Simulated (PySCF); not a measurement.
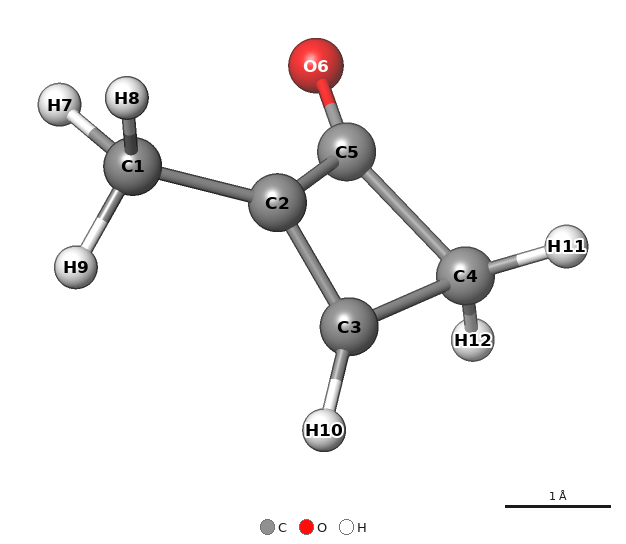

Orthographic view with a scale bar. Geometry: a frame of a GFN2-xTB molecular-dynamics simulation, not a minimum.

Reconstruct the coordinates (Å) as seen: x to the right, y up, z towards the viewer, origin at the mean of the atomic positions.

```xyz
12
C5H6O
C   -1.53   0.54   0.87
C   -0.15   0.19   0.33
C    0.54  -0.99   0.32
C    1.65  -0.50  -0.74
C    0.51   0.68  -0.81
O    0.22   1.50  -1.65
H   -2.23   1.13   0.16
H   -1.58   1.19   1.79
H   -2.07  -0.42   0.93
H    0.30  -1.98   0.77
H    2.61  -0.22  -0.36
H    1.72  -1.12  -1.59
```

Time and hardware: the PBE0/pcSseg-1 NMR shielding run behind this (12 atoms in its input) needed 35 s on one thread (processor not recorded).
